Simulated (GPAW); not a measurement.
# Screening of a field by Ti2NO2 MXene monolayer, part 2 of 2

How does Ti2NO2 MXene monolayer screen a perpendicular field?

GPAW 26.7.0; GPAW, PAW setups; layer in a repeated cell with vacuum, relaxation of atoms and in-plane cell (the session's first sound run).

So far. Step 3 (The slab's potential): The potential is flat to 0.001 eV/Å where it is read, so the vacuum is wide enough. Step 4 (In a field): The dipole is now -0.0464 e Å, against -1.8e-4 in the run without a field.

## Step 5: Field on

Level of this step: GPAW, PAW setups; slab in vacuum (GPAW).

run.py

```python
import json
import numpy as np
from ase import Atoms
from gpaw import GPAW, PW
from gpaw.external import ConstantElectricField

slab = Atoms(
    ['O', 'Ti', 'N', 'Ti', 'O'],
    positions=[
        [-0.00000, 1.71103, 8.00000],
        [1.48180, 0.85551, 8.96461],
        [-0.00000, 0.00000, 10.23864],
        [-0.00000, 1.71103, 11.51268],
        [1.48180, 0.85551, 12.47729]],
    cell=[[2.96359, 0.0, 0.0], [-1.4818, 2.56655, 0.0], [0.0, 0.0, 20.4773]],
    pbc=[True, True, False])

slab.calc = GPAW(mode=PW(500), xc='PBE', kpts={'size': (12, 12, 1), 'gamma': True},
                 occupations={'name': 'fermi-dirac', 'width': 0.05}, nbands='160%',
                 convergence={'density': 1e-05}, maxiter=200,
                 poissonsolver={'dipolelayer': 'xy'},
                 external=ConstantElectricField(-0.1, [0, 0, 1]),
                 symmetry={'tolerance': 1e-3}, txt='slab.txt')
result = {}
energy = slab.get_potential_energy()
fermi = slab.calc.get_fermi_level()
v = slab.calc.get_electrostatic_potential().mean((0, 1)) - fermi
n = slab.calc.get_pseudo_density().mean((0, 1))
L = slab.cell[2, 2]
z = np.arange(len(v)) * L / len(v)
low, high = slab.positions[:, 2].min(), slab.positions[:, 2].max()
below, above = np.interp([low - 5.8, high + 5.8], z, v)
slopes = [np.interp(x, z, np.gradient(v, z)) for x in (low - 5.8, high + 5.8)]
eps = np.array([[slab.calc.get_eigenvalues(k, s) for k in range(len(slab.calc.get_ibz_k_points()))]
                for s in range(slab.calc.get_number_of_spins())]) - fermi
top, bottom = eps[eps < 0].max(), eps[eps > 0].min()
dipole = slab.get_dipole_moment()[2]
print(f'energy {energy:.4f} eV, Fermi level {fermi:.4f} eV, dipole {dipole:.5f} e A')
print(f'potential 5.8 A off the faces, from the Fermi level: lower {below:.4f} eV, upper {above:.4f} eV')
print(f'slope of the potential there: lower {slopes[0]:.5f}, upper {slopes[1]:.5f} eV/A')
print(f'nearest levels on the mesh: {top:.4f} and {bottom:.4f} eV')
print('magnetic moment', round(slab.get_magnetic_moment(), 3))
result.update(energy=energy, fermi=fermi, dipole=dipole, below=below, above=above, slopes=slopes, edges=[top, bottom],
              z=z.tolist(), v=v.tolist(), n=n.tolist(), positions=slab.positions.tolist(),
              forces=slab.get_forces(apply_constraint=False).tolist(), moments=slab.get_magnetic_moments().tolist())
json.dump(result, open('result.json', 'w'))
```

Run with:

```
$ OMP_NUM_THREADS=1 OPENBLAS_NUM_THREADS=1 python run.py
```

Log:

```text
energy -42.6078 eV, Fermi level -0.9377 eV, dipole -0.02321 e A
potential 5.8 A off the faces, from the Fermi level: lower 5.5507 eV, upper 6.1028 eV
slope of the potential there: lower -0.00114, upper 0.00114 eV/A
nearest levels on the mesh: -0.0137 and 0.0623 eV
magnetic moment 0.0
```

It took 94 s on 1 thread of AMD EPYC 9B14 (Zen 4), shared host; peak memory 0.46 GiB.

This step gave:

* dipole along the normal: -0.02321 e·Å
* levels nearest the Fermi level on the mesh: -0.01369, 0.06227 eV from the Fermi level
* potential below the slab, the applied field's own ramp left out: 5.551 eV from the Fermi level
* potential above the slab, the applied field's own ramp left out: 6.103 eV from the Fermi level

The electrostatic potential energy of an electron (without an applied field's), less the Fermi level, planar mean oscillates, so the rows of the table below give means over windows of 1.42 Å about each position, cut where the curve ends. Its maxima inside the range that stand out by 2 % of the span (Å: eV): 8.3: -11.7, 9.8: -6.97, 10.7: -6.87, 12.1: -11.3. Its minima: 8.1: -13.6, 9.0: -20.7, 10.2: -14.3, 11.5: -20.4, 12.4: -13.2.

Table of electrostatic potential energy of an electron (without an applied field's), less the Fermi level, planar mean by z; means over each step:

| z (Å) | electrostatic potential energy of an electron (without an applied field's), less the Fermi level, planar mean (eV) |
| --- | --- |
| 0.71 | 5.59 |
| 2.13 | 5.55 |
| 3.55 | 5.55 |
| 4.97 | 5.55 |
| 6.39 | 5.35 |
| 7.81 | -5.85 |
| 9.23 | -14.1 |
| 10.65 | -11.3 |
| 12.07 | -13.9 |
| 13.49 | 4.24 |
| 14.91 | 6.09 |
| 16.33 | 6.10 |
| 17.75 | 6.10 |
| 19.17 | 6.10 |

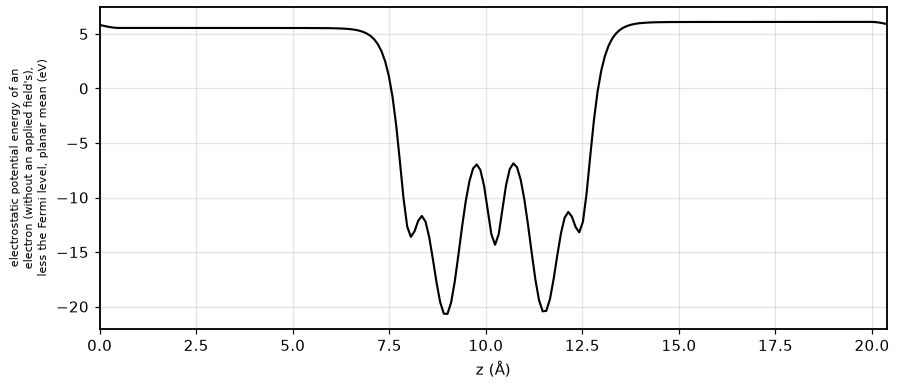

Electrostatic potential energy of an electron (without an applied field's), less the Fermi level, planar mean against z.

Force by atom:

| atom | x (eV/Å) | y (eV/Å) | z (eV/Å) | size |
| --- | --- | --- | --- | --- |
| O1 | -0.001 | 0.000 | -0.083 | 0.083 |
| Ti2 | 0.000 | 0.000 | 0.023 | 0.023 |
| N3 | 0.000 | 0.000 | 0.008 | 0.008 |
| Ti4 | 0.000 | 0.000 | -0.096 | 0.096 |
| O5 | 0.001 | 0.000 | 0.148 | 0.148 |

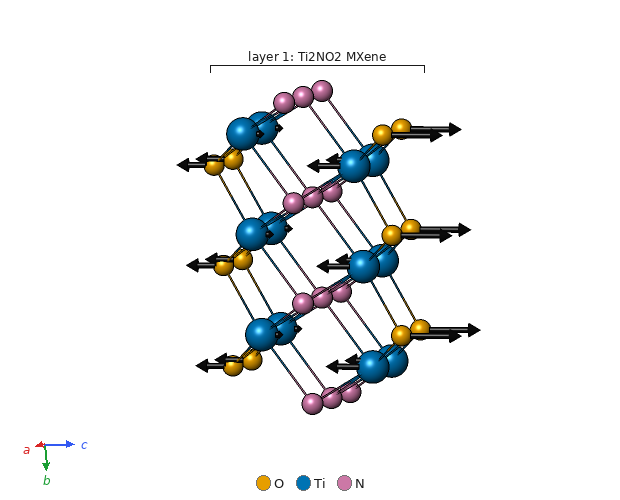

Force as arrows, the longest 0.148 eV/Å. 2×3×1 cells are drawn. Some periodic images of atoms are drawn too.

The dipole is now -0.0232 e Å, against -1.8e-4 in the run without a field.

## Step 6: Field on

Edit run.py of step 5 so:

```diff
@@ -21,3 +21,3 @@
                  poissonsolver={'dipolelayer': 'xy'},
-                 external=ConstantElectricField(-0.1, [0, 0, 1]),
+                 external=ConstantElectricField(-0.05, [0, 0, 1]),
                  symmetry={'tolerance': 1e-3}, txt='slab.txt')
```

Log:

```text
energy -42.6069 eV, Fermi level -0.9376 eV, dipole -0.01160 e A
potential 5.8 A off the faces, from the Fermi level: lower 5.6885 eV, upper 5.9646 eV
slope of the potential there: lower -0.00114, upper 0.00114 eV/A
nearest levels on the mesh: -0.0137 and 0.0623 eV
magnetic moment 0.0
```

Elapsed: 98 s, on 1 thread; peak memory 0.46 GiB.

The electrostatic potential energy of an electron (without an applied field's), less the Fermi level, planar mean oscillates, so the rows of the table below give means over windows of 1.42 Å about each position, cut where the curve ends. Its maxima inside the range that stand out by 2 % of the span (Å: eV): 8.3: -11.6, 9.8: -6.94, 10.7: -6.90, 12.1: -11.4. Its minima: 8.1: -13.5, 9.0: -20.6, 10.2: -14.3, 11.5: -20.5, 12.4: -13.3.

Table of electrostatic potential energy of an electron (without an applied field's), less the Fermi level, planar mean by z; means over each step:

| z (Å) | electrostatic potential energy of an electron (without an applied field's), less the Fermi level, planar mean (eV) |
| --- | --- |
| 0.71 | 5.71 |
| 2.13 | 5.69 |
| 3.55 | 5.69 |
| 4.97 | 5.68 |
| 6.39 | 5.49 |
| 7.81 | -5.74 |
| 9.23 | -14.1 |
| 10.65 | -11.3 |
| 12.07 | -14.0 |
| 13.49 | 4.11 |
| 14.91 | 5.95 |
| 16.33 | 5.96 |
| 17.75 | 5.96 |
| 19.17 | 5.97 |

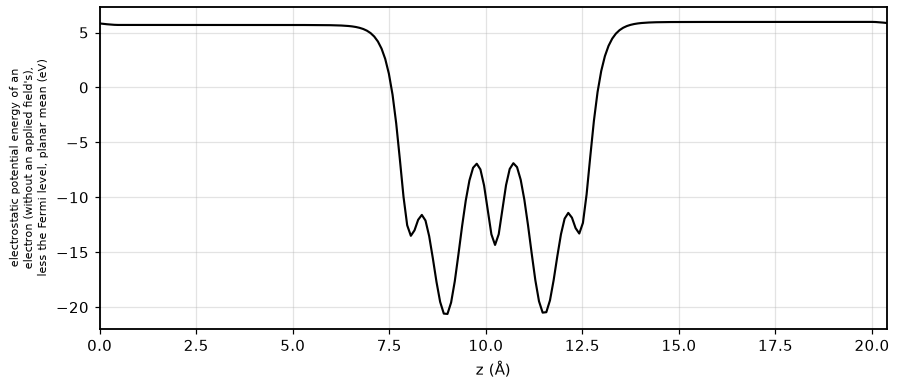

Electrostatic potential energy of an electron (without an applied field's), less the Fermi level, planar mean against z.

## Step 7: In a field

Edit run.py of step 6 so:

```diff
@@ -21,3 +21,3 @@
                  poissonsolver={'dipolelayer': 'xy'},
-                 external=ConstantElectricField(-0.05, [0, 0, 1]),
+                 external=ConstantElectricField(0.05, [0, 0, 1]),
                  symmetry={'tolerance': 1e-3}, txt='slab.txt')
```

Log:

```text
energy -42.6069 eV, Fermi level -0.9376 eV, dipole 0.01160 e A
potential 5.8 A off the faces, from the Fermi level: lower 5.9646 eV, upper 5.6885 eV
slope of the potential there: lower -0.00114, upper 0.00114 eV/A
nearest levels on the mesh: -0.0137 and 0.0623 eV
magnetic moment 0.0
```

Run time: 98 s. Hardware: 1 thread; peak memory 0.46 GiB.

## Step 8: Field on

Edit run.py of step 7 so:

```diff
@@ -21,3 +21,3 @@
                  poissonsolver={'dipolelayer': 'xy'},
-                 external=ConstantElectricField(0.05, [0, 0, 1]),
+                 external=ConstantElectricField(0.1, [0, 0, 1]),
                  symmetry={'tolerance': 1e-3}, txt='slab.txt')
```

Log:

```text
energy -42.6078 eV, Fermi level -0.9377 eV, dipole 0.02321 e A
potential 5.8 A off the faces, from the Fermi level: lower 6.1028 eV, upper 5.5507 eV
slope of the potential there: lower -0.00114, upper 0.00114 eV/A
nearest levels on the mesh: -0.0137 and 0.0623 eV
magnetic moment 0.0
```

Elapsed: 92 s, on 1 thread; peak memory 0.46 GiB.

The dipole is now 0.0232 e Å, against -1.8e-4 in the run without a field.

## Step 9: Field on

Edit run.py of step 8 so:

```diff
@@ -21,3 +21,3 @@
                  poissonsolver={'dipolelayer': 'xy'},
-                 external=ConstantElectricField(0.1, [0, 0, 1]),
+                 external=ConstantElectricField(0.2, [0, 0, 1]),
                  symmetry={'tolerance': 1e-3}, txt='slab.txt')
```

Log:

```text
energy -42.6113 eV, Fermi level -0.9383 eV, dipole 0.04643 e A
potential 5.8 A off the faces, from the Fermi level: lower 6.3799 eV, upper 5.2755 eV
slope of the potential there: lower -0.00113, upper 0.00114 eV/A
nearest levels on the mesh: -0.0137 and 0.0623 eV
magnetic moment 0.0
```

It took 93 s on 1 thread; peak memory 0.46 GiB.

The dipole is now 0.0464 e Å, against -1.8e-4 in the run without a field.

## Step 10: In a field

Edit run.py of step 9 so:

```diff
@@ -21,3 +21,3 @@
                  poissonsolver={'dipolelayer': 'xy'},
-                 external=ConstantElectricField(0.2, [0, 0, 1]),
+                 external=ConstantElectricField(0.3, [0, 0, 1]),
                  symmetry={'tolerance': 1e-3}, txt='slab.txt')
```

Log:

```text
energy -42.6171 eV, Fermi level -0.9393 eV, dipole 0.06965 e A
potential 5.8 A off the faces, from the Fermi level: lower 6.6576 eV, upper 5.0007 eV
slope of the potential there: lower -0.00113, upper 0.00115 eV/A
nearest levels on the mesh: -0.0137 and 0.0623 eV
magnetic moment 0.0
```

Run time: 91 s. Hardware: 1 thread; peak memory 0.46 GiB.

The electrostatic potential energy of an electron (without an applied field's), less the Fermi level, planar mean oscillates, so the rows of the table below give means over windows of 2 Å about each position, cut where the curve ends. Its maxima inside the range that stand out by 2 % of the span (Å: eV): 0.6: 6.66, 8.3: -11.0, 9.8: -6.78, 10.7: -7.06, 12.1: -12.1. Its minima: 8.1: -12.8, 9.0: -20.2, 10.2: -14.3, 11.5: -20.9, 12.4: -14.0.

The electrostatic potential energy of an electron (without an applied field's), less the Fermi level, planar mean by z; means over each step:

| z (Å) | electrostatic potential energy of an electron (without an applied field's), less the Fermi level, planar mean (eV) |
| --- | --- |
| 0 | 6.50 |
| 2 | 6.66 |
| 4 | 6.66 |
| 6 | 6.55 |
| 8 | -7.41 |
| 10 | -11.0 |
| 12 | -13.3 |
| 14 | 4.44 |
| 16 | 5.00 |
| 18 | 5.00 |
| 20 | 5.07 |

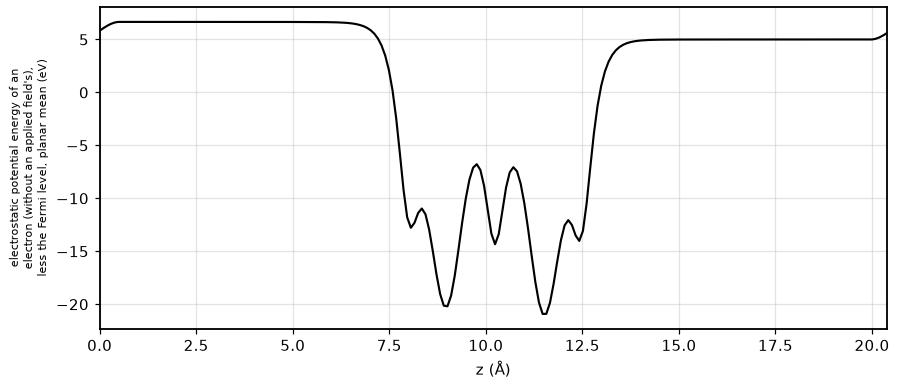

Electrostatic potential energy of an electron (without an applied field's), less the Fermi level, planar mean against z.

The dipole is now 0.0696 e Å, against -1.8e-4 in the run without a field.

## Step 11: The series

The members are put on one axis.

This step: induced dipole against applied field (GPAW 26.7.0).

The dipole along the normal by field:

| field (V/Å) | dipole along the normal (e·Å) |
| --- | --- |
| -0.200 | -0.0464 |
| -0.100 | -0.0232 |
| -0.050 | -0.0116 |
| 0.000 | -1.8e-4 |
| 0.050 | 0.0116 |
| 0.100 | 0.0232 |
| 0.200 | 0.0464 |
| 0.300 | 0.0696 |

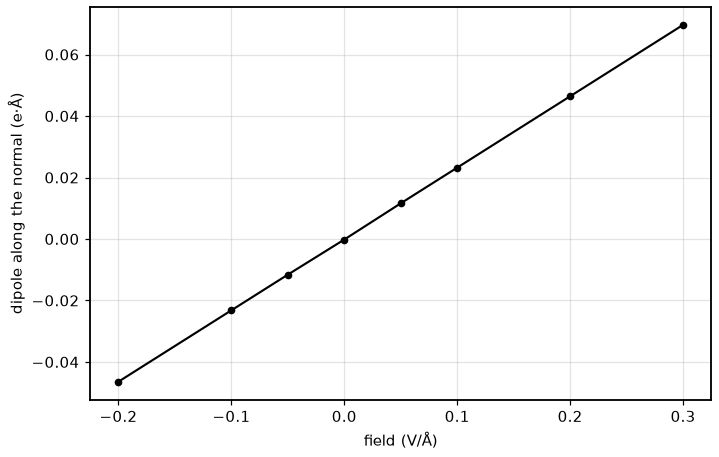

Dipole along the normal against field.

## Step 12: Outcome

| Quantity | Value |
| --- | --- |
| work function, both faces | 5.83 eV |
| dipole along the normal | -1.8e-4 e Å |
| induced dipole per field | 0.232 e Å per V/Å |
| out-of-plane polarisability per area, α/(ε0 A) | 5.52 Å |

In words: The field induces 0.232 e Å per V/Å, a polarisable thickness α/(ε0 A) of 5.52 Å beside 4.48 Å between the outermost nuclei. A perfect conductor would give the distance between its two image planes; a dielectric of thickness t gives t(1 - 1/ε). The induced dipole is linear in the field over this range. The cell holds an odd number of electrons, so without spin polarisation it must come out metallic and without a moment, whatever its true state. The layer's cell and atoms come from the relaxation; spin-orbit coupling and temperature are left out.

[Logs are printed without paths, hosts, clocks, repeated set-up lines and the standing remarks that a program may print on its own settings, such as how far it seeks lower states.]

[Hosts, paths, dates, database ids (printed as entryN), source tags and the programs' standing remarks are cut or masked in the printed files.]
